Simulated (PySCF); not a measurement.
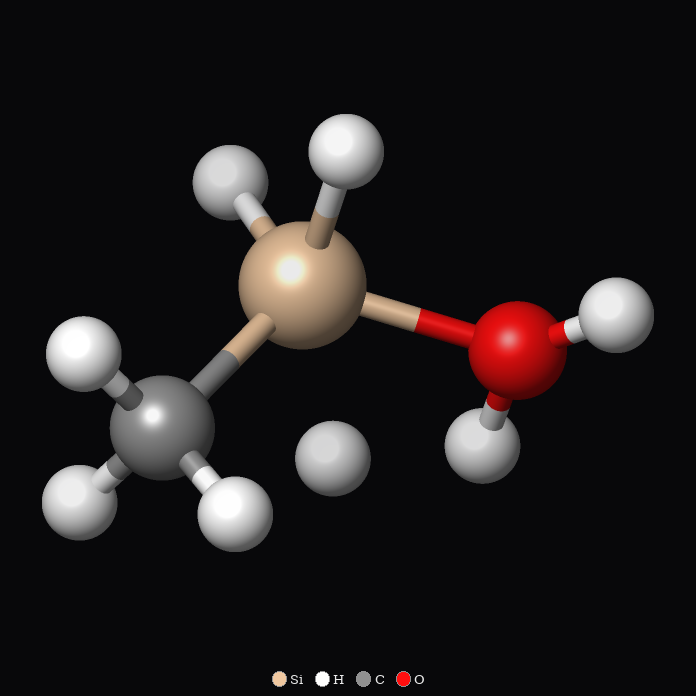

Source: calculation with PySCF.

The picture shows a molecular structure as a ball-and-stick model. Every bond is drawn as one stick, whatever its order.

Geometry: start.

What does the picture show?

It has 11 atoms: 1 carbon, 8 hydrogen, 1 oxygen and 1 silicon (CH₈OSi). Judged by distances it falls into 2 fragments: CH7OSi, H. Coordination, clear cases only: 1 C tetrahedral.

A run of the PBE0-D4/def2-SVP calculation behind this (11 atoms in its input) took 83 s on 4 threads of Arm Neoverse V2. The host was shared with other jobs.
